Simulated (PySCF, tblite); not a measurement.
# C₆H₁₁AlOS: geometry, infrared bands and NMR shifts

What infrared bands and NMR shifts should C₆H₁₁AlOS (`[AlH3-][O+]1[C@@H]2CC[C@H]1C(=S)C2`) show?

Programs: tblite 0.8.0 and PySCF 2.14.0, with density-fitted response routines of our own. Each step states its level of theory. These are calculated values for one molecule in the gas phase, unless marked as measured. Atoms count from 0, in the outputs and in this text.

**1. The molecule as given**

20 atoms, charge 0, multiplicity 1; geometry from: force field or distance geometry start.

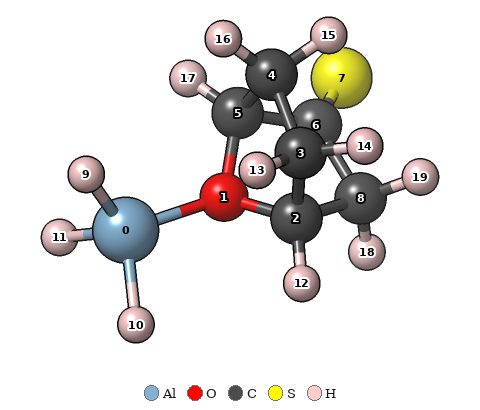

The starting geometry (aluminium light blue, oxygen red, carbon dark grey, sulfur yellow, hydrogen pink), atoms numbered.

**2. Relaxing the molecule with GFN2-xTB**

The job: settings as JSON, then the geometry in Å.

```
{"job": {"kind": "relax", "xc": "GFN2-xTB", "basis": "xTB"}, "charge": 0, "multiplicity": 1}
Al     2.283400     0.092500    -0.674700
O      0.550000     0.464000    -0.515100
C      0.053700     0.743200     0.731200
C     -0.138500    -0.620600     1.317500
C     -0.653800    -1.411600     0.144400
C     -0.384500    -0.426800    -0.991100
C     -1.567300     0.511800    -0.927500
S     -2.666000     0.587900    -1.812600
C     -1.303100     1.340600     0.311400
H      2.741500    -1.387200    -0.358900
H      3.102800     1.087900     0.277300
H      2.735000     0.482200    -2.162500
H      0.633000     1.430000     1.354800
H      0.838200    -1.012600     1.675700
H     -0.834500    -0.634300     2.186100
H     -1.756000    -1.547400     0.291800
H     -0.147200    -2.369100    -0.010400
H     -0.213800    -0.864500    -1.955800
H     -1.205900     2.412400     0.057200
H     -2.072000     1.132400     1.058200
```

Run with:

```bash
$ OMP_NUM_THREADS=1 python probes_run.py task.json out
```

This one command runs all jobs of the session in turn.

The log of the run:

```text
step      E/eV     max force
  0    -728.96271   15.729
  1    -729.69198    9.625
  2    -730.50540    4.715
  3    -730.87668    2.212
  4    -730.97517    0.943
  5    -731.08278    0.444
  6    -731.10492    0.445
  7    -731.11770    0.344
  8    -731.12968    0.265
  9    -731.13655    0.206
 10    -731.14061    0.145
 11    -731.14438    0.151
 12    -731.14941    0.157
 13    -731.15479    0.194
 14    -731.15967    0.181
 15    -731.16371    0.143
 16    -731.16716    0.154
 17    -731.17021    0.136
 18    -731.17323    0.169
 19    -731.17650    0.155
 20    -731.18013    0.137
 21    -731.18391    0.153
 22    -731.18714    0.118
 23    -731.18965    0.129
 24    -731.19204    0.130
 25    -731.19485    0.128
 26    -731.19839    0.150
 27    -731.20286    0.224
 28    -731.20796    0.270
 29    -731.21260    0.211
 30    -731.21601    0.173
 31    -731.21863    0.142
 32    -731.22112    0.128
 33    -731.22369    0.144
 34    -731.22614    0.104
 35    -731.22802    0.086
 36    -731.22928    0.078
 37    -731.23028    0.105
 38    -731.23125    0.091
 39    -731.23212    0.062
 40    -731.23279    0.065
 41    -731.23332    0.056
 42    -731.23390    0.069
 43    -731.23467    0.075
 44    -731.23565    0.077
 45    -731.23653    0.051
 46    -731.23700    0.048
 47    -731.23739    0.047
 48    -731.23780    0.047
 49    -731.23819    0.043
 50    -731.23848    0.039
 51    -731.23871    0.034
 52    -731.23893    0.032
 53    -731.23915    0.031
 54    -731.23934    0.030
 55    -731.23951    0.034
 56    -731.23968    0.033
 57    -731.23991    0.032
 58    -731.24021    0.042
 59    -731.24061    0.053
 60    -731.24113    0.056
 61    -731.24177    0.064
 62    -731.24241    0.060
 63    -731.24292    0.055
 64    -731.24331    0.051
 65    -731.24368    0.052
 66    -731.24407    0.050
 67    -731.24448    0.043
 68    -731.24486    0.054
 69    -731.24519    0.049
 70    -731.24544    0.032
 71    -731.24560    0.024
 72    -731.24569    0.020
 73    -731.24576    0.022
 74    -731.24583    0.023
 75    -731.24593    0.022
 76    -731.24604    0.028
 77    -731.24615    0.025
 78    -731.24625    0.022
 79    -731.24634    0.020
 80    -731.24642    0.017
 81    -731.24649    0.015
 82    -731.24653    0.015
 83    -731.24657    0.013
 84    -731.24661    0.012
 85    -731.24664    0.011
 86    -731.24667    0.011
 87    -731.24670    0.013
 88    -731.24674    0.013
 89    -731.24680    0.015
 90    -731.24687    0.018
 91    -731.24693    0.019
 92    -731.24697    0.015
 93    -731.24702    0.015
 94    -731.24707    0.018
 95    -731.24712    0.016
 96    -731.24716    0.015
 97    -731.24719    0.013
 98    -731.24722    0.014
 99    -731.24725    0.013
100    -731.24728    0.015
101    -731.24733    0.018
102    -731.24739    0.017
103    -731.24746    0.024
104    -731.24756    0.027
105    -731.24770    0.033
106    -731.24788    0.034
107    -731.24807    0.030
108    -731.24823    0.029
109    -731.24838    0.028
110    -731.24851    0.025
111    -731.24863    0.020
112    -731.24874    0.021
113    -731.24883    0.016
114    -731.24889    0.016
115    -731.24894    0.016
116    -731.24899    0.012
117    -731.24903    0.015
118    -731.24906    0.014
119    -731.24910    0.014
120    -731.24915    0.015
121    -731.24924    0.022
122    -731.24937    0.027
123    -731.24953    0.028
124    -731.24969    0.027
125    -731.24981    0.037
126    -731.24998    0.035
127    -731.25019    0.026
128    -731.25064    0.028
129    -731.25093    0.041
130    -731.25132    0.047
131    -731.25163    0.039
132    -731.25193    0.030
133    -731.25214    0.034
134    -731.25229    0.024
135    -731.25237    0.018
136    -731.25242    0.018
137    -731.25250    0.018
138    -731.25257    0.023
139    -731.25264    0.023
140    -731.25270    0.014
141    -731.25274    0.009
```

Along the way: (not every step is listed)

```
step  energy from step 0 (eV)  largest force (eV/Å)
   0                   0.0000               15.7291
   1                  -0.7293                9.6254
   2                  -1.5427                4.7153
   3                  -1.9140                2.2123
   4                  -2.0125                0.9433
   5                  -2.1201                0.4440
   6                  -2.1422                0.4454
   7                  -2.1550                0.3443
   8                  -2.1670                0.2651
  20                  -2.2174                0.1373
  32                  -2.2584                0.1283
  44                  -2.2729                0.0773
  56                  -2.2770                0.0333
  68                  -2.2822                0.0542
  80                  -2.2837                0.0175
  92                  -2.2843                0.0149
 104                  -2.2849                0.0271
 116                  -2.2863                0.0119
 128                  -2.2879                0.0279
 136                  -2.2897                0.0177
 137                  -2.2898                0.0179
 138                  -2.2899                0.0230
 139                  -2.2899                0.0225
 140                  -2.2900                0.0144
 141                  -2.2900                0.0088
```

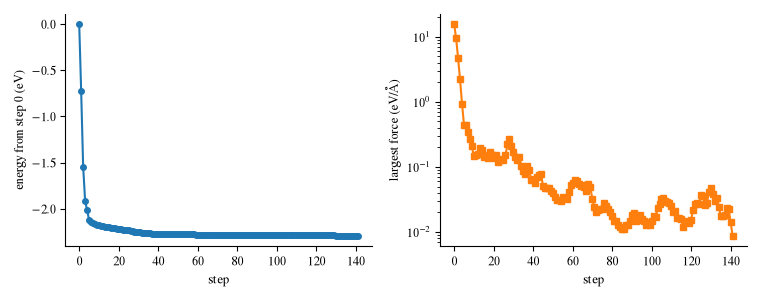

Energy and largest force along the relaxation.

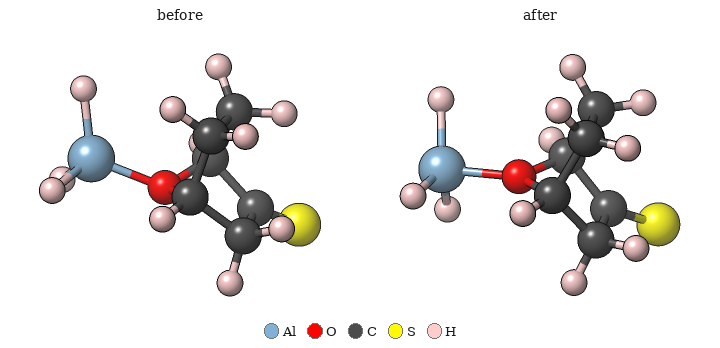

Before and after, at one scale.

Close pairs (by a distance rule), those that changed most:

```
   bond  before (Å)  after (Å)  change (Å)
  C6–S7       1.413      1.608      +0.196
 Al0–O1       1.780      1.840      +0.060
  O1–C2       1.370      1.419      +0.049
  O1–C5       1.376      1.418      +0.042
  C2–C3       1.497      1.537      +0.040
  C3–C4       1.506      1.542      +0.036
 C4–H15       1.120      1.088      -0.032
Al0–H10       1.603      1.577      -0.026
```

The next job starts from the end point, and lists it.

**3. Vibrational analysis with GFN2-xTB**

The job: settings as JSON, then the geometry in Å.

```
{"job": {"kind": "ir", "xc": "GFN2-xTB", "basis": "xTB"}, "charge": 0, "multiplicity": 1}
Al     2.455275     0.265833    -0.985890
O      0.780731     0.225262    -0.223915
C      0.055537     0.662499     0.915205
C     -0.436790    -0.663833     1.516193
C     -0.648121    -1.515425     0.248469
C     -0.258049    -0.508174    -0.852207
C     -1.383550     0.489626    -0.907404
S     -2.623662     0.504526    -1.931591
C     -1.126451     1.392008     0.264654
H      2.737250    -1.288752    -1.040999
H      3.087512     1.132719     0.169424
H      2.079290     0.952859    -2.356263
H      0.693686     1.267470     1.555638
H      0.328934    -1.095484     2.158349
H     -1.348170    -0.532658     2.096381
H     -1.670279    -1.870238     0.131516
H      0.030545    -2.366014     0.219043
H      0.069869    -0.931409    -1.798407
H     -0.828966     2.383476    -0.087054
H     -1.999737     1.506387     0.905823
```

The log of the run:

```text
mode    cm-1     km/mol
  1      40.6      4.04
  2      72.7      2.88
  3      99.1      3.05
  4     115.2      0.57
  5     197.8      1.31
  6     277.2      0.37
  7     299.1      2.24
  8     378.9      1.84
  9     442.5      2.43
 10     471.7      8.99
 11     489.1      7.86
 12     508.5      7.96
 13     570.5      7.36
 14     675.3      9.50
 15     764.6    241.40
 16     774.7    642.55
 17     790.3    468.28
 18     808.7     60.06
 19     835.7     24.38
 20     846.5      5.86
 21     884.5      2.84
 22     936.3     17.94
 23     953.1      8.88
 24     986.0     16.21
 25     999.2      8.42
 26    1013.9      9.74
 27    1040.3     17.01
 28    1052.5     10.12
 29    1094.1      8.99
 30    1100.8     19.42
 31    1132.6      2.41
 32    1163.9      4.32
 33    1172.3      2.25
 34    1198.6      8.74
 35    1205.3      5.76
 36    1234.5     41.78
 37    1256.4     12.31
 38    1276.8      2.66
 39    1282.3      1.98
 40    1334.3     72.06
 41    1420.3     19.33
 42    1458.6      6.12
 43    1482.5     10.65
 44    1621.6    389.42
 45    1643.0    216.70
 46    1645.5    263.35
 47    2962.6      1.47
 48    3007.7      4.10
 49    3011.1      0.22
 50    3019.6      3.67
 51    3020.4      0.97
 52    3025.0     15.45
 53    3028.2     30.13
 54    3029.5     13.82
```

The strongest bands and the atoms that carry them (share of the mass-weighted mode):

```
cm⁻¹  km/mol                        atoms
 765   241.4  H10 61 %, H11 16 %, H9 16 %
 775   642.5  H9 36 %, H11 33 %, H10 21 %
 790   468.3            H11 42 %, H9 42 %
 809    60.1    C2 17 %, O1 14 %, C8 12 %
1334    72.1                      C6 61 %
1622   389.4            H9 78 %, H11 18 %
1643   216.7            H11 77 %, H9 18 %
1646   263.4                     H10 95 %
```

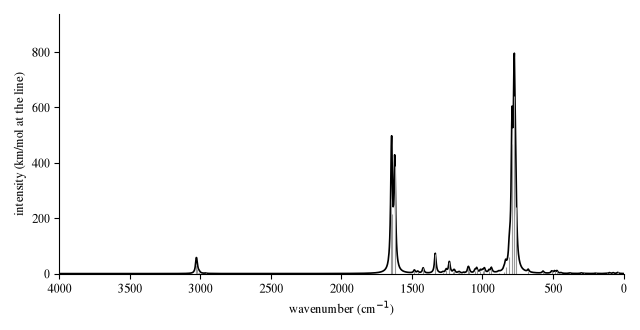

The infrared spectrum from these modes, unscaled. Lines are broadened to a width of 14 cm⁻¹ (Lorentzian).

**4. NMR shieldings: PBE0/pcSseg-1**

Settings changed since step 3:

```diff
@@ -1,2 +1,2 @@
-{"job": {"kind": "ir", "xc": "GFN2-xTB", "basis": "xTB"}, "charge": 0, "multiplicity": 1}
+{"job": {"kind": "nmr", "xc": "PBE0", "basis": "pcSseg-1"}, "charge": 0, "multiplicity": 1}
 Al     2.455275     0.265833    -0.985890
```

Level: GIAO PBE0/pcSseg-1 NMR shielding, non-relativistic, gas phase.

The log of the run:

```text
coarse grid: 17672 points
cycle   1  E = -950.2414029500  dE =  1.429e+00  |g| = 5.461e-01  |ddm| = 4.193e+00
cycle   2  E = -950.1547026971  dE =  8.670e-02  |g| = 8.476e-01  |ddm| = 1.254e+00
cycle   3  E = -950.3043067397  dE = -1.496e-01  |g| = 1.710e-01  |ddm| = 8.970e-01
cycle   4  E = -950.3108141663  dE = -6.507e-03  |g| = 7.293e-02  |ddm| = 2.427e-01
cycle   5  E = -950.3120626278  dE = -1.248e-03  |g| = 1.667e-02  |ddm| = 8.894e-02
cycle   6  E = -950.3121130146  dE = -5.039e-05  |g| = 5.346e-03  |ddm| = 1.809e-02
cycle   7  E = -950.3121191278  dE = -6.113e-06  |g| = 9.378e-04  |ddm| = 5.966e-03
final grid: 161184 points
cycle   8  E = -950.3791531699  dE = -3.380e-05  |g| = 1.356e-02  |ddm| = 5.022e-02
cycle   9  E = -950.3790576732  dE =  9.550e-05  |g| = 2.413e-02  |ddm| = 3.232e-02
cycle  10  E = -950.3791906607  dE = -1.330e-04  |g| = 3.301e-03  |ddm| = 2.498e-02
cycle  11  E = -950.3791933667  dE = -2.706e-06  |g| = 4.900e-04  |ddm| = 3.660e-03
cycle  12  E = -950.3791934107  dE = -4.395e-08  |g| = 1.715e-04  |ddm| = 6.033e-04
cycle  13  E = -950.3791934167  dE = -6.077e-09  |g| = 4.637e-05  |ddm| = 1.963e-04
cycle  14  E = -950.3791934172  dE = -4.552e-10  |g| = 9.580e-06  |ddm| = 5.957e-05
converged SCF energy = -950.3791934172

GIAO shielding tensors (ppm)
atom      isotropic    diamagn.    paramagn.     s11        s22        s33       span
  0 Al     416.567     795.883    -379.316    404.077    407.346    438.276     34.199
  1 O      240.775     405.946    -165.171    189.560    247.106    285.658     96.099
  2 C      102.984     245.438    -142.454     71.238     84.031    153.683     82.445
  3 C      155.395     249.569     -94.174    136.739    153.162    176.285     39.546
  4 C      155.275     249.839     -94.565    129.100    160.270    176.453     47.353
  5 C       90.015     246.042    -156.027     71.929     80.409    117.708     45.778
  6 C      -82.928     262.319    -345.247   -241.448   -128.432    121.096    362.544
  7 S     -422.687    1056.148   -1478.835  -1756.129   -300.419    788.485   2544.614
  8 C      126.127     249.936    -123.808    109.726    117.606    151.049     41.322
  9 H       27.422      30.423      -3.002     23.619     26.620     32.026      8.408
 10 H       27.524      30.441      -2.917     23.669     26.789     32.113      8.443
 11 H       27.407      30.187      -2.780     23.653     26.351     32.217      8.564
 12 H       26.385      30.739      -4.354     23.271     24.813     31.071      7.800
 13 H       29.361      30.140      -0.779     24.833     26.522     36.728     11.896
 14 H       30.087      29.815       0.271     25.994     26.931     37.335     11.341
 15 H       30.080      29.996       0.084     25.941     27.310     36.989     11.047
 16 H       29.139      30.542      -1.403     24.825     26.461     36.130     11.305
 17 H       26.536      31.902      -5.366     22.563     26.878     30.166      7.603
 18 H       28.317      29.494      -1.177     24.073     26.825     34.053      9.979
 19 H       28.910      29.739      -0.830     25.265     28.063     33.400      8.136
```

It took 81 s on 1 thread of Arm Neoverse V1, shared host; peak memory 1.1 GiB.

Shifts follow as δ = σ(reference) − σ, with reference shieldings (ppm) from runs at the same level and on the same kind of geometry: 1H TMS 31.72, 13C TMS 186.9, 17O H2O 336.1, 33S CS2 504, 27Al AlH4- 490.0. The references are single molecules in the gas phase, so shifts against H2O, NH3, PH3, H3PO4 or CFCl3 are not on the usual liquid scales and can be off by tens of ppm. Shifts against hydride references such as AlH4− lie on their own scale. Atoms listed in one row are averaged.

```
       atoms                           environment  σ (ppm)  δ (ppm)
          C6                   thiocarbonyl carbon    -82.9    269.9
          C5                    sp3 CH bonded to O     90.0     96.9
          C2                    sp3 CH bonded to O    103.0     83.9
          C8                     sp3 CH2 in a ring    126.1     60.8
          C4                     sp3 CH2 in a ring    155.3     31.7
          C3                     sp3 CH2 in a ring    155.4     31.5
         H12     hydrogen on an sp3 CH bonded to O    26.38     5.33
         H17     hydrogen on an sp3 CH bonded to O    26.54     5.18
H9, H10, H11  hydrogen on an aluminium bonded to O    27.45     4.27
         H18      hydrogen on an sp3 CH2 in a ring    28.32     3.40
         H19      hydrogen on an sp3 CH2 in a ring    28.91     2.81
         H16      hydrogen on an sp3 CH2 in a ring    29.14     2.58
         H13      hydrogen on an sp3 CH2 in a ring    29.36     2.36
         H15      hydrogen on an sp3 CH2 in a ring    30.08     1.64
         H14      hydrogen on an sp3 CH2 in a ring    30.09     1.63
         Al0            aluminium bonded to O, 3 H    416.6     73.4
          O1        donor oxygen of a Lewis adduct    240.8     95.3
          S7                         thione sulfur     -423      926
```

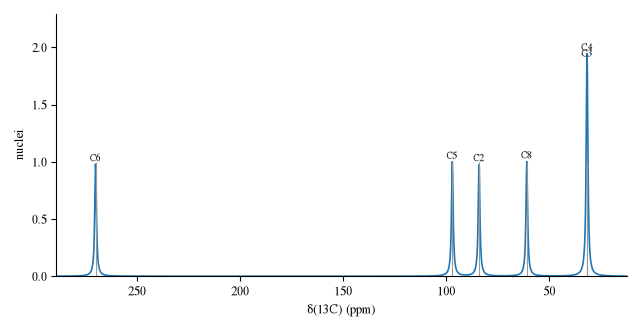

13C lines at the computed shifts, without couplings. Lines are broadened to a width of 0.95 ppm (Lorentzian).

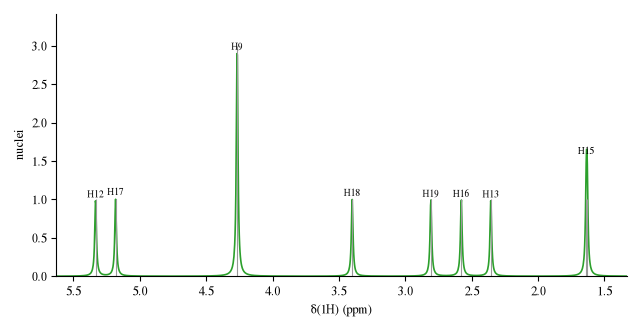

1H lines at the computed shifts, without couplings. Lines are broadened to a width of 0.01 ppm (Lorentzian).

Charges from the same density, by scheme (e):

```
atoms  Mulliken    IAO  Hirshfeld  ESP fit
  Al0      0.73   0.48       0.29     0.73
   O1     -0.61  -0.32      -0.04    -0.03
   C2     -0.03   0.08       0.07     0.25
   C3     -0.14  -0.28      -0.07    -0.25
   C4     -0.12  -0.27      -0.06    -0.16
   C5      0.09   0.06       0.06    -0.12
   C6     -0.29  -0.05       0.05     0.18
   S7      0.01  -0.03      -0.09    -0.16
   C8      0.00  -0.30      -0.07    -0.52
```

Hirshfeld charges:

Al0 0.29; O1 -0.04; C2 0.07; C3 -0.07; C4 -0.06; C5 0.06; C6 0.05; S7 -0.09; C8 -0.07; H9 -0.21; H10 -0.21; H11 -0.21; H12 0.07; H13 0.05; H14 0.05; H15 0.05; H16 0.06; H17 0.07; H18 0.07; H19 0.06

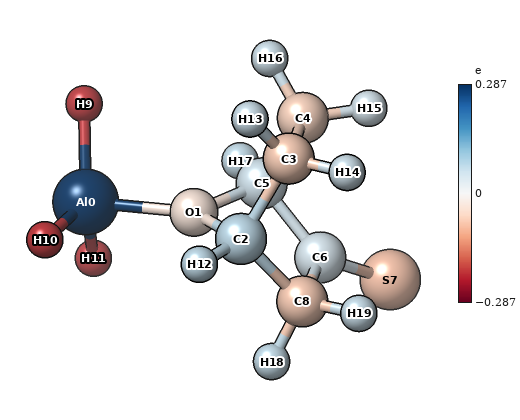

Hirshfeld charges, as colours on the atoms.

Mayer bond orders: Al0–O1 0.30, O1–C2 0.78, C2–C3 1.01, C3–C4 1.01, C4–C5 1.00, C5–C6 0.92, C6–S7 1.96, C6–C8 0.94, C5–O1 0.75, C8–C2 1.00.

Ring of atoms O1, C2, C3, C4, C5: NICS(0) -7.7, NICS(1) -4.2, NICS(1)zz -6.0 ppm (means of both faces).

Ring of atoms O1, C2, C5, C6, C8: NICS(0) -2.0, NICS(1) -5.4, NICS(1)zz -8.0 ppm (means of both faces; NICS(1) differs between them: -7.3 and -3.5).

**5. What came out**

| quantity | value |
| --- | --- |
| strongest single infrared mode (GFN2-xTB) | 775 cm⁻¹, 643 km/mol |
| zero-point energy (GFN2-xTB) | 93.1 kcal/mol |
| 13C shifts against TMS (PBE0/pcSseg-1) | 269.9, 96.9, 83.9, 60.8, 31.7, 31.5 ppm |
| 1H shifts against TMS (PBE0/pcSseg-1, means over atoms taken as alike) | 5.33, 5.18, 4.27, 3.40, 2.81, 2.58, 2.36, 1.64, 1.63 ppm |
| 27Al shifts against AlH4- (PBE0/pcSseg-1) | 73.4 ppm |
| 17O shifts against H2O (PBE0/pcSseg-1) | 95.3 ppm |
| 33S shifts against CS2 (PBE0/pcSseg-1) | 926 ppm |

**Reading.** Over 141 steps the energy fell by 2.290 eV; of the close pairs, C6–S7 changed most, 1.413 to 1.608 Å. No mode is imaginary among the 54: a minimum at this level. The strongest single mode, at 775 cm⁻¹, is carried by H9, H11, H10. Unscaled tight-binding wavenumbers are off by several per cent, some by more. Its intensities can rank the bands wrongly. The most deshielded carbon is C6 (thiocarbonyl carbon), at 269.9 ppm: the small n→π* gap of C=S deshields it strongly. At PBE0/pcSseg-1: Shielding is most anisotropic at S7 (span 2545 ppm, paramagnetic term -1479 ppm).
